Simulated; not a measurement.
# GeI4: what a guessed cell relaxes into, part 2 of 3

Where does this trial cell of GeI4 go when cell and atoms are let free?

DFT PBE, scalar-relativistic, plane waves, PAW. Earlier steps stand in the parts before.

## (3) Coarse relaxation

Input file input.yaml:

```yaml
crystal:
  lattice:
    - [5.28445494, 0.0, 0.0]
    - [-2.64222747, 4.57647222, 0.0]
    - [0.0, 0.0, 9.95844324]
  atoms:
    - { symbol: Ge, position: [0.0, 0.0, 0.0] }
    - { symbol: I, position: [0.33333333, 0.66666667, 0.0] }
    - { symbol: I, position: [0.66666667, 0.33333333, 0.0] }
    - { symbol: I, position: [0.0, 0.0, 0.78982809] }
    - { symbol: I, position: [0.0, 0.0, 0.21017191] }
basis:
  ecutwfc: 420
kpoints:
  mp_grid: { grid: [6, 6, 2] }
hamiltonian:
  xc: pbe
scf:
  occupations: { method: gaussian, width: 0.1 }
  lower_state_search: "off"
output:
  forces: true
  stress: true
  eigenvalues: true
relax:
  adjacent_minimum: "off"
  f_tol: 0.04
  max_steps: 70
  cell: { stress_tol: 0.4 }
```

Started as:

```console
$ dft run input.yaml --threads 1 --pin off --max-ram 2560MiB --backend cpu --events-out ev --progress --plain --runs-dir out
```

Log:

```text
Warning: RAYON_NUM_THREADS=1 ignored (pool sized by the plan → 1); use --threads N
Engine: dft, aarch64-unknown-linux-gnu
Pseudopotentials: kind: paw
Pseudopotential: Ge, paw, valence charge 14, recommended cutoff 420 eV (normal), Ge.paw
Pseudopotential: I, paw, valence charge 17, recommended cutoff 420 eV (normal), I.paw
Functional definition: PBE
  parameter kappa = 0.804
  parameter beta = 0.06672455060314922
  exchange = pbe_x(kappa = kappa, mu = beta*pi^2/3)
  correlation = pbe_c(beta = beta)
Crystal: 5 atoms, lattice volume = 240.837 Å³
Basis set: ecut = 420 eV, 4731 PW (Γ), exchange–correlation on 72×72×144 points (8 copies of the dense FFT grid, shifted against one another)
Bands: 50, of which v1, the nominal top of the filled ones, is band 41 counted from 1 (40 counted from 0)
Symmetry: 24 space group operations
Space group: P6/mmm (ITA 191), of the structure as read, at distance tolerance 6.2e-5 Å
k-points: 14 of 72
Non-local potential: Ge, projectors of the file, l = 0: 2, l = 1: 2, l = 2: 3, l = 3: 1
Non-local potential: I, projectors of the file, l = 0: 2, l = 1: 2, l = 2: 2, l = 3: 2
PAW form: soft (Blöchl's): semilocal exchange-correlation on the pseudo side does not see the compensation charge
PAW one-centre angular grid: Ge, 590 points (default); XC on 64 Gauss nodes
PAW one-centre angular grid: I, 590 points (default); XC on 64 Gauss nodes
Initial density: superposition of atomic densities (neutral atoms: chi_scale 0, normalization atom), corrected by the library's trained network
Initial wavefunctions: pseudopotential atomic-orbital guess
Functional: x = pbe(κ = 0.804, μ = 0.2195149727645171), c = pbe(β = 0.06672455060314922)
SCF iter   1: F=—  HF=-34340.614684 eV  |F-HF|=—  |Δ(HF+E_count)|=         —  Δρ=2.54e-3  dr2=3.63e-2  ethr=1.77e-3  ⟨swp⟩=11.3  Hψ=3378  notcnv=0  defer=9
preconditioner: auto → LDOS  [metal: Δε(μ)=0.089 eV  Ē_g=10.535 eV  σ=0.100 eV  W_gap=0.40  n_scr=36 (ndim 8)  ℏωp=13.5 eV  f_vac=0.412  D(μ)=1.22/eV (n_scr^D=2)  β→1.0]
SCF iter   2: F=—  HF=-34340.636284 eV  |F-HF|=—  |Δ(HF+E_count)|=   2.16e-2  Δρ=3.16e-3  dr2=7.66e-2  ethr=4.43e-5  ⟨swp⟩=3.9  Hψ=1709  notcnv=0  defer=33
SCF iter   3: F=—  HF=-34340.616483 eV  |F-HF|=—  |Δ(HF+E_count)|=   1.98e-2  Δρ=4.71e-4  dr2=2.02e-3  ethr=4.43e-5  ⟨swp⟩=3.4  Hψ=1266  notcnv=0  defer=33
SCF iter   4: F=—  HF=-34340.616150 eV  |F-HF|=—  |Δ(HF+E_count)|=   3.33e-4  Δρ=3.48e-4  dr2=4.65e-4  ethr=2.46e-6  ⟨swp⟩=2.0  Hψ=1306  notcnv=0  defer=33
SCF iter   5: F=—  HF=-34340.616003 eV  |F-HF|=—  |Δ(HF+E_count)|=   1.47e-4  Δρ=7.82e-5  dr2=1.60e-5  ethr=5.67e-7  ⟨swp⟩=2.0  Hψ=1236  notcnv=0  defer=33
SCF iter   6: F=—  HF=-34340.616042 eV  |F-HF|=—  |Δ(HF+E_count)|=   3.88e-5  Δρ=2.05e-5  dr2=2.24e-6  ethr=1.96e-8  ⟨swp⟩=2.0  Hψ=1257  notcnv=0  defer=33
SCF iter   7: F=—  HF=-34340.616042 eV  |F-HF|=—  |Δ(HF+E_count)|=   6.27e-8  Δρ=8.58e-6  dr2=2.03e-7  ethr=2.73e-9  ⟨swp⟩=2.0  Hψ=959  notcnv=0  defer=33
SCF iter   8: F=-34340.616042 eV  HF=-34340.616042 eV  |F-HF|=5.26e-8  |Δ(HF+E_count)|=   3.49e-8  Δρ=3.16e-6  dr2=6.19e-8  ethr=1.22e-10  ⟨swp⟩=15.9  Hψ=3483  notcnv=0
SCF 1 converged in 8 iterations: F = -34340.616042 eV  dr2 = 6.19e-8
relax step   1: F+E_penalty+E_count = -34340.61604196 eV  Δ(F+E_penalty+E_count) = +0.000e0 eV  max|allowed force component| = 1.097e1 eV/Å  Δτ_max = 0.0000 Å  P = +15.352 GPa  Ω = 240.837 Å³  (8 SCF iters, dr2 threshold 1.00e-7 eV, accepted)
Crystal: 5 atoms, lattice volume = 250.007 Å³
Basis set: ecut = 420 eV, 4875 PW (Γ), exchange–correlation on 72×72×144 points (8 copies of the dense FFT grid, shifted against one another)
Initial density: handed on by an earlier stage of this run
Initial wavefunctions: those handed on with the density
SCF iter   1: F=—  HF=-34344.591159 eV  |F-HF|=—  |Δ(HF+E_count)|=         —  Δρ=1.60e-2  dr2=2.84e0  ethr=3.10e-3  ⟨swp⟩=7.9  Hψ=2606  notcnv=0  defer=5
preconditioner: auto → LDOS  [metal: Δε(μ)=0.133 eV  Ē_g=10.050 eV  σ=0.100 eV  W_gap=0.49  n_scr=36 (ndim 8)  ℏωp=13.3 eV  f_vac=0.397  D(μ)=3.24/eV (n_scr^D=22)  β→1.0]
SCF iter   2: F=—  HF=-34344.296051 eV  |F-HF|=—  |Δ(HF+E_count)|=   2.95e-1  Δρ=1.10e-2  dr2=7.65e-1  ethr=3.10e-3  ⟨swp⟩=3.8  Hψ=1273  notcnv=0  defer=37
SCF iter   3: F=—  HF=-34344.181395 eV  |F-HF|=—  |Δ(HF+E_count)|=   1.15e-1  Δρ=3.83e-3  dr2=1.73e-1  ethr=9.33e-4  ⟨swp⟩=3.0  Hψ=1416  notcnv=0  defer=37
SCF iter   4: F=—  HF=-34344.164225 eV  |F-HF|=—  |Δ(HF+E_count)|=   1.72e-2  Δρ=1.37e-3  dr2=1.27e-2  ethr=2.10e-4  ⟨swp⟩=1.4  Hψ=804  notcnv=0  defer=32
SCF iter   5: F=—  HF=-34344.162152 eV  |F-HF|=—  |Δ(HF+E_count)|=   2.07e-3  Δρ=1.19e-3  dr2=6.31e-3  ethr=1.55e-5  ⟨swp⟩=2.0  Hψ=909  notcnv=0  defer=32
SCF iter   6: F=—  HF=-34344.161130 eV  |F-HF|=—  |Δ(HF+E_count)|=   1.02e-3  Δρ=4.09e-4  dr2=1.05e-3  ethr=7.70e-6  ⟨swp⟩=1.7  Hψ=980  notcnv=0  defer=32
SCF iter   7: F=—  HF=-34344.160700 eV  |F-HF|=—  |Δ(HF+E_count)|=   4.30e-4  Δρ=1.25e-4  dr2=6.23e-5  ethr=1.29e-6  ⟨swp⟩=2.0  Hψ=969  notcnv=0  defer=32
SCF iter   8: F=—  HF=-34344.160761 eV  |F-HF|=—  |Δ(HF+E_count)|=   6.04e-5  Δρ=5.30e-5  dr2=2.53e-5  ethr=7.60e-8  ⟨swp⟩=2.0  Hψ=914  notcnv=0  defer=32
SCF iter   9: F=—  HF=-34344.160759 eV  |F-HF|=—  |Δ(HF+E_count)|=   1.44e-6  Δρ=1.75e-5  dr2=3.12e-6  ethr=3.08e-8  ⟨swp⟩=1.9  Hψ=705  notcnv=0  defer=32
SCF iter  10: F=-34344.160759 eV  HF=-34344.160759 eV  |F-HF|=3.46e-8  |Δ(HF+E_count)|=   1.78e-7  Δρ=3.60e-6  dr2=7.06e-8  ethr=6.10e-10  ⟨swp⟩=14.1  Hψ=3503  notcnv=0
SCF 2 converged in 10 iterations: F = -34344.160759 eV  dr2 = 7.06e-8
relax step   2: F+E_penalty+E_count = -34344.16075900 eV  Δ(F+E_penalty+E_count) = -3.545e0 eV  max|allowed force component| = 4.187e0 eV/Å  Δτ_max = 0.1950 Å  P = +7.394 GPa  Ω = 250.007 Å³  energy of the carried Pulay correction = -9.614e-4 eV  (10 SCF iters, dr2 threshold 5.00e-7 eV, accepted)
Crystal: 5 atoms, lattice volume = 280.969 Å³
Basis set: ecut = 420 eV, 5465 PW (Γ), exchange–correlation on 72×72×144 points (8 copies of the dense FFT grid, shifted against one another)
iter 1 solved again at ethr=5.01e-4 eV; its pass at ethr=3.10e-3 eV (dr2=4.11e-1 eV) is discarded
SCF iter   1: F=—  HF=-34345.470752 eV  |F-HF|=—  |Δ(HF+E_count)|=         —  Δρ=5.86e-3  dr2=4.10e-1  ethr=5.01e-4  ⟨swp⟩=1.8  Hψ=3848  notcnv=0
preconditioner: auto → LDOS  [metal: Δε(μ)=0.057 eV  Ē_g=9.716 eV  σ=0.100 eV  W_gap=0.31  n_scr=48 (ndim 8)  ℏωp=12.5 eV  f_vac=0.415  D(μ)=5.42/eV (n_scr^D=36)  β→1.0]
SCF iter   2: F=—  HF=-34345.433213 eV  |F-HF|=—  |Δ(HF+E_count)|=   3.75e-2  Δρ=3.39e-3  dr2=4.52e-2  ethr=5.00e-4  ⟨swp⟩=3.7  Hψ=1187  notcnv=0
SCF iter   3: F=—  HF=-34345.429402 eV  |F-HF|=—  |Δ(HF+E_count)|=   3.81e-3  Δρ=2.74e-3  dr2=4.62e-2  ethr=5.51e-5  ⟨swp⟩=2.5  Hψ=1280  notcnv=0
SCF iter   4: F=—  HF=-34345.419867 eV  |F-HF|=—  |Δ(HF+E_count)|=   9.53e-3  Δρ=7.56e-4  dr2=4.22e-3  ethr=5.51e-5  ⟨swp⟩=2.0  Hψ=1241  notcnv=0
SCF iter   5: F=—  HF=-34345.419196 eV  |F-HF|=—  |Δ(HF+E_count)|=   6.72e-4  Δρ=5.45e-4  dr2=1.10e-3  ethr=5.15e-6  ⟨swp⟩=1.6  Hψ=803  notcnv=0
SCF iter   6: F=—  HF=-34345.419089 eV  |F-HF|=—  |Δ(HF+E_count)|=   1.07e-4  Δρ=2.11e-4  dr2=3.15e-4  ethr=1.34e-6  ⟨swp⟩=2.0  Hψ=826  notcnv=0
SCF iter   7: F=—  HF=-34345.419009 eV  |F-HF|=—  |Δ(HF+E_count)|=   7.95e-5  Δρ=7.31e-5  dr2=2.73e-5  ethr=3.85e-7  ⟨swp⟩=2.0  Hψ=1028  notcnv=0
SCF iter   8: F=—  HF=-34345.419011 eV  |F-HF|=—  |Δ(HF+E_count)|=   1.35e-6  Δρ=1.85e-5  dr2=2.43e-6  ethr=3.32e-8  ⟨swp⟩=2.0  Hψ=980  notcnv=0
SCF iter   9: F=-34345.419011 eV  HF=-34345.419011 eV  |F-HF|=7.05e-8  |Δ(HF+E_count)|=   4.02e-7  Δρ=5.37e-6  dr2=1.47e-7  ethr=6.10e-10  ⟨swp⟩=10.6  Hψ=3109  notcnv=0
SCF 3 converged in 9 iterations: F = -34345.419011 eV  dr2 = 1.47e-7
relax step   3: F+E_penalty+E_count = -34345.41901111 eV  Δ(F+E_penalty+E_count) = -1.258e0 eV  max|allowed force component| = 1.772e0 eV/Å  Δτ_max = 0.0427 Å  P = +2.814 GPa  Ω = 280.969 Å³  energy of the carried Pulay correction = -3.959e-3 eV  (9 SCF iters, dr2 threshold 5.00e-7 eV, accepted)
[... from here on, the SCF cycles and remarks between the steps are left out ...]
relax step   4: F+E_penalty+E_count = -34345.77512048 eV  Δ(F+E_penalty+E_count) = -3.561e-1 eV  max|allowed force component| = 5.707e-1 eV/Å  Δτ_max = 0.0731 Å  P = +0.773 GPa  Ω = 298.996 Å³  energy of the carried Pulay correction = -5.547e-3 eV  (8 SCF iters, dr2 threshold 5.00e-7 eV, accepted)
relax step   5: F+E_penalty+E_count = -34345.87772062 eV  Δ(F+E_penalty+E_count) = -1.026e-1 eV  max|allowed force component| = 1.518e-1 eV/Å  Δτ_max = 0.1857 Å  P = -0.144 GPa  Ω = 293.545 Å³  energy of the carried Pulay correction = -5.078e-3 eV  (8 SCF iters, dr2 threshold 5.00e-7 eV, accepted)
relax step   6: F+E_penalty+E_count = -34345.98631481 eV  Δ(F+E_penalty+E_count) = -1.086e-1 eV  max|allowed force component| = 2.286e-1 eV/Å  Δτ_max = 0.1408 Å  P = -0.417 GPa  Ω = 282.002 Å³  energy of the carried Pulay correction = -4.053e-3 eV  (6 SCF iters, dr2 threshold 5.00e-7 eV, accepted)
relax step   7: F+E_penalty+E_count = -34346.18354697 eV  Δ(F+E_penalty+E_count) = -1.972e-1 eV  max|allowed force component| = 4.168e-1 eV/Å  Δτ_max = 0.1491 Å  P = -0.712 GPa  Ω = 271.780 Å³  energy of the carried Pulay correction = -3.107e-3 eV  (6 SCF iters, dr2 threshold 5.00e-7 eV, accepted)
relax step   8: F+E_penalty+E_count = -34346.44875172 eV  Δ(F+E_penalty+E_count) = -2.652e-1 eV  max|allowed force component| = 6.679e-1 eV/Å  Δτ_max = 0.1388 Å  P = -0.565 GPa  Ω = 258.295 Å³  energy of the carried Pulay correction = -1.800e-3 eV  (6 SCF iters, dr2 threshold 5.00e-7 eV, accepted)
relax step   9: F+E_penalty+E_count = -34346.62025552 eV  Δ(F+E_penalty+E_count) = -1.715e-1 eV  max|allowed force component| = 3.158e-1 eV/Å  Δτ_max = 0.1524 Å  P = +0.229 GPa  Ω = 245.466 Å³  energy of the carried Pulay correction = -4.899e-4 eV  (6 SCF iters, dr2 threshold 5.00e-7 eV, accepted)
relax step  10: F+E_penalty+E_count = -34346.63331388 eV  Δ(F+E_penalty+E_count) = -1.306e-2 eV  max|allowed force component| = 3.263e-1 eV/Å  Δτ_max = 0.0066 Å  P = +0.042 GPa  Ω = 245.915 Å³  energy of the carried Pulay correction = -5.369e-4 eV  (6 SCF iters, dr2 threshold 5.00e-7 eV, accepted)
relax step  11: F+E_penalty+E_count = -34346.64861041 eV  Δ(F+E_penalty+E_count) = -1.530e-2 eV  max|allowed force component| = 4.997e-2 eV/Å  Δτ_max = 0.0331 Å  P = -0.027 GPa  Ω = 244.190 Å³  energy of the carried Pulay correction = -3.557e-4 eV  (6 SCF iters, dr2 threshold 5.00e-7 eV, accepted)
relax step  12: F+E_penalty+E_count = -34346.64901973 eV  Δ(F+E_penalty+E_count) = -4.093e-4 eV  max|allowed force component| = 1.300e-3 eV/Å  Δτ_max = 0.0064 Å  P = +0.004 GPa  Ω = 243.537 Å³  energy of the carried Pulay correction = -2.869e-4 eV  (5 SCF iters, dr2 threshold 1.56e-7 eV, accepted)
Basis set: ecut = 420 eV, 4733 PW (Γ), exchange–correlation on 80×80×120 points (8 copies of the dense FFT grid, shifted against one another)
Initial wavefunctions: pseudopotential atomic-orbital guess (no wavefunctions were taken with the density)
iter 1 solved again at ethr=8.17e-7 eV; its pass at ethr=3.10e-3 eV (dr2=6.70e-4 eV) is discarded
SCF iter   1: F=—  HF=-34346.587770 eV  |F-HF|=—  |Δ(HF+E_count)|=         —  Δρ=1.53e-3  dr2=2.98e-4  ethr=8.17e-7  ⟨swp⟩=3.1  Hψ=4887  notcnv=0
preconditioner: auto → LDOS  [insulator: Δε(μ)=0.191 eV  Ē_g=9.581 eV  σ=0.100 eV  W_gap=0.79  n_scr=42 (ndim 8)  ℏωp=13.5 eV  f_vac=0.296  D(μ)=1.65/eV (n_scr^D=2)  ε∞_Penn≈3.0  β→1.0]
SCF iter   2: F=—  HF=-34346.651943 eV  |F-HF|=—  |Δ(HF+E_count)|=   6.42e-2  Δρ=1.43e-4  dr2=2.87e-4  ethr=3.64e-7  ⟨swp⟩=3.5  Hψ=1354  notcnv=0
SCF iter   3: F=—  HF=-34346.651081 eV  |F-HF|=—  |Δ(HF+E_count)|=   8.63e-4  Δρ=1.46e-4  dr2=3.45e-5  ethr=3.50e-7  ⟨swp⟩=2.1  Hψ=939  notcnv=0
SCF iter   4: F=—  HF=-34346.651814 eV  |F-HF|=—  |Δ(HF+E_count)|=   7.34e-4  Δρ=6.08e-5  dr2=2.22e-5  ethr=4.21e-8  ⟨swp⟩=2.6  Hψ=1234  notcnv=0
SCF iter   5: F=—  HF=-34346.651874 eV  |F-HF|=—  |Δ(HF+E_count)|=   5.93e-5  Δρ=1.34e-5  dr2=1.01e-6  ethr=2.71e-8  ⟨swp⟩=2.0  Hψ=1134  notcnv=0
SCF iter   6: F=—  HF=-34346.651887 eV  |F-HF|=—  |Δ(HF+E_count)|=   1.37e-5  Δρ=4.21e-6  dr2=6.46e-8  ethr=1.23e-9  ⟨swp⟩=2.0  Hψ=994  notcnv=0
SCF iter   7: F=—  HF=-34346.651888 eV  |F-HF|=—  |Δ(HF+E_count)|=   3.44e-7  Δρ=9.61e-7  dr2=7.79e-9  ethr=7.88e-11  ⟨swp⟩=2.0  Hψ=1134  notcnv=0
SCF iter   8: F=-34346.651888 eV  HF=-34346.651888 eV  |F-HF|=4.80e-10  |Δ(HF+E_count)|=   1.16e-9  Δρ=3.24e-7  dr2=6.50e-10  ethr=3.90e-12  ⟨swp⟩=9.1  Hψ=2956  notcnv=0
SCF 13 converged in 8 iterations: F = -34346.651888 eV  dr2 = 6.50e-10
relax step  13: F+E_penalty+E_count = -34346.65188762 eV  Δ(F+E_penalty+E_count) = -2.868e-3 eV  max|allowed force component| = 1.332e-3 eV/Å  Δτ_max = 0.0000 Å  P = +0.031 GPa  Ω = 243.537 Å³  stress off target by 5.33e-2 GPa  SCF on the basis re-selected at this cell (its energy is not comparable with the rows above)  (8 SCF iters)
basis re-selected at this cell: Δ(F+E_penalty+E_count) = -2.868e-3 eV, ΔP = +0.027 GPa vs the last step (what re-selecting the basis moved, of the pressure what is left beyond the Pulay correction that the steps carried, after the strain that the cell walked since its last selection, with what the two solves' SCF thresholds leave and, on support functions, any second-order correction that the steps lacked; it is no measure of the basis error at this ecutwfc). The dense FFT grid was sized anew with the basis: this SCF ran on 40×40×60 points, the steps before it on 36×36×72, so part of this shift can come from that change (see relax.cell in the input reference). This SCF's stress stands 5.33e-2 GPa from its target on what of the cell is left free (relax.cell.stress_tol is 4.00e-1 GPa) and its largest allowed force component is 1.33e-3 eV/Å (relax.f_tol is 4.00e-2 eV/Å): within both
SCF converged after 8 iterations
Free energy (F): -34346.651888 eV
Harris-Foulkes:  -34346.651888 eV  (|F-HF|=4.80e-10)
Internal energy: -34346.643668 eV  (E = F + TS)
E sigma→0 (E₀):  -34346.647778 eV
Entropy (-TS):   -0.008220 eV (-1.644 meV/atom)
Fermi energy:    2.745980 eV
--- Per-component energies (eV) ---
  E_band       = -1946.545842
  E_kinetic    = 860.858143
  E_local      = -13882.633024  (includes V_loc(G=0)·N_el)
  E_nonlocal   = 46.376055
  E_hartree    = 6781.886987
  E_xc         = -585.248239
  E_vxc        = -575.018346  (∫ρ·V_xc dr)
  E_paw        = -21274.178173  (= ΣΔE_a)
  E_vpaw       = -1959.902717  (= ΣTr[D̂ρ^β])
  E_aug_tail   = 0.000251  (compensation charges beyond the density's cutoff)
  E_ewald      = -6293.705667
  E_smearing   = -0.008220  (= −TS)
  E_closure    = -0.000000  (closes the sum)
  Σ components = -34346.651888   (vs F -34346.651888, Δ=0.00e0)
--- Forces (eV/Å), atoms counted from 1 ---
  atom   1  Ge     0.00000000     0.00000000     0.00000000
  atom   2  I      0.00000000    -0.00000000    -0.00000000
  atom   3  I     -0.00000000     0.00000000     0.00000000
  atom   4  I      0.00000000     0.00000000    -0.00133154
  atom   5  I     -0.00000000    -0.00000000     0.00133154
  max |Σ_I F_I| component: 4.63e-18 eV/Å
--- Stress (GPa, compression-positive) ---
        0.053331      -0.000000       0.000000
       -0.000000       0.053331       0.000000
        0.000000       0.000000      -0.012465
  P = ⅓ Tr σ = 0.0314 GPa (0.314 kbar)
--- Band table (eV; the first three rows and the last of 14) ---
  k-point 0: bands = ["-41.9835", "-41.9835", "-41.9764", "-41.9764", "-41.7913", "-41.7913", "-41.7884", "-41.7884", "-41.7305", "-41.7229", "-41.5802", "-41.5510", "-41.4771", "-41.4771", "-41.4698", "-41.4698", "-41.2103", "-41.2103", "-41.2098", "-41.2098", "-22.0858", "-22.0858", "-22.0078", "-22.0078", "-22.0028", "-10.3070", "-9.3458", "-8.5043", "-8.3208", "-4.6251", "-0.6810", "-0.6810", "0.0538", "0.1551", "0.1551", "0.8429", "1.5585", "1.8611", "1.8611", "2.1123", "2.1123", "2.2798", "6.3676", "6.3676", "7.3724", "9.1519", "9.3942", "9.3942", "10.4629", "10.4893"]
  k-point 1: bands = ["-41.9835", "-41.9835", "-41.9764", "-41.9764", "-41.7913", "-41.7913", "-41.7884", "-41.7884", "-41.7305", "-41.7229", "-41.5801", "-41.5511", "-41.4771", "-41.4771", "-41.4698", "-41.4698", "-41.2103", "-41.2103", "-41.2098", "-41.2098", "-22.0858", "-22.0858", "-22.0078", "-22.0078", "-22.0028", "-10.2655", "-9.4055", "-8.5524", "-8.3208", "-4.0822", "-1.6724", "-0.6809", "-0.6809", "0.2550", "0.2550", "0.8268", "1.3238", "1.3238", "2.2785", "2.6169", "2.6169", "4.2323", "6.4631", "6.4631", "6.6380", "8.1333", "8.5706", "9.1209", "9.1209", "9.5193"]
  k-point 2: bands = ["-41.9842", "-41.9835", "-41.9765", "-41.9758", "-41.7914", "-41.7912", "-41.7885", "-41.7883", "-41.7300", "-41.7233", "-41.5802", "-41.5510", "-41.4771", "-41.4771", "-41.4699", "-41.4698", "-41.2103", "-41.2103", "-41.2098", "-41.2098", "-22.0858", "-22.0858", "-22.0078", "-22.0078", "-22.0028", "-10.2057", "-9.3571", "-8.5006", "-8.4563", "-4.7594", "-1.0789", "-0.7676", "0.1262", "0.7008", "0.7073", "0.9694", "1.3819", "1.9257", "1.9687", "2.0936", "2.1006", "2.2925", "5.5074", "6.1270", "7.6970", "9.1470", "9.3950", "9.5394", "9.9680", "10.4728"]
  k-point 13: bands = ["-41.9868", "-41.9800", "-41.9800", "-41.9731", "-41.7916", "-41.7899", "-41.7899", "-41.7881", "-41.7266", "-41.7266", "-41.5801", "-41.5511", "-41.4771", "-41.4771", "-41.4699", "-41.4699", "-41.2103", "-41.2103", "-41.2097", "-41.2097", "-22.0858", "-22.0858", "-22.0078", "-22.0078", "-22.0027", "-9.3903", "-9.3259", "-9.3259", "-8.7326", "-4.8206", "-1.5267", "-0.2157", "0.0864", "0.0864", "0.6645", "0.6645", "1.8664", "1.8664", "2.2225", "2.2225", "3.4701", "4.2985", "5.5342", "5.5342", "6.4571", "9.1714", "9.1714", "9.3288", "9.9770", "9.9770"]
--- Relaxed structure (12 steps of the walk, 12 accepted, 1 SCFs on fresh bases) ---
  F+E_penalty+E_count = -34346.65188762 eV   max|allowed force component| = 1.332e-3 eV/Å   (the final SCF, on the basis selected at the relaxed cell)
  cell:  # Å, volume = 243.5371 Å³
    - [5.753515681912043, -8.674327539138318e-33, -3.544257707822808e-34]
    - [-2.8767578409560217, 4.982690741607977, -4.927112675632092e-18]
    - [-6.679078471544918e-34, -1.072143990862982e-17, 8.495087344521655]
  atoms:
    - { symbol: Ge, position: [1.6277269174561806e-35, 8.175555255684652e-35, -9.273015376718553e-69] }
    - { symbol: I, position: [0.3333333333333333, 0.6666666666666666, -1.4444474582904269e-34] }
    - { symbol: I, position: [0.6666666666666666, 0.3333333333333333, 2.8888949165808538e-34] }
    - { symbol: I, position: [-2.245063951687991e-18, -4.490127903375983e-18, 0.6783115949668974] }
    - { symbol: I, position: [2.245063951687992e-18, 4.490127903375983e-18, 0.3216884050331028] }
```

Wall time 2.9 min (1 thread of Arm Neoverse V1, shared host); peak memory 0.52 GiB.

Relaxation path:

```
step  E - E(step 1) (eV/cell)  largest force component (eV/Å)  pressure (GPa)  volume (Å³)
   1                   0.0000                         10.9711           15.35       240.84
   2                  -3.5447                          4.1866            7.39       250.01
   3                  -4.8030                          1.7717            2.81       280.97
   4                  -5.1591                          0.5707            0.77       299.00
   5                  -5.2617                          0.1518           -0.14       293.55
   6                  -5.3703                          0.2286           -0.42       282.00
   7                  -5.5675                          0.4168           -0.71       271.78
   8                  -5.8327                          0.6679           -0.56       258.30
   9                  -6.0042                          0.3158            0.23       245.47
  10                  -6.0173                          0.3263            0.04       245.92
  11                  -6.0326                          0.0500           -0.03       244.19
  12                  -6.0330                          0.0013            0.00       243.54
  13                  -6.0358                          0.0013            0.03       243.54
```

Step 1 is the start. Step 13 repeats the geometry before it on a plane-wave basis chosen anew for that cell, so its energy need not be comparable with the rows above.

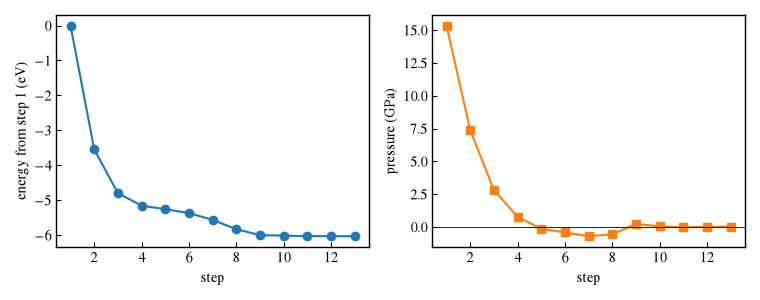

Energy and pressure along the relaxation.

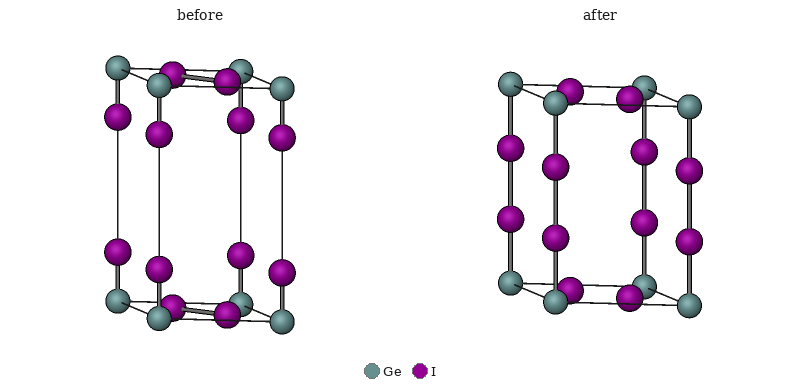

Before and after, at one scale.

|  | before | after | change |
| --- | --- | --- | --- |
| a (Å) | 5.284 | 5.754 | +8.9 % |
| b (Å) | 5.284 | 5.754 | +8.9 % |
| c (Å) | 9.958 | 8.495 | -14.7 % |
| volume (Å³/atom) | 48.17 | 48.71 | +1.1 % |
| shortest distance (Å) | 2.093 | 2.733 | +30.6 % |
| space group (0.01 Å) | P6/mmm | P6/mmm | same |

The run keeps the 24 symmetry operations of the start, so it could not have lowered the symmetry.

(Continued in part 3 of 3.)
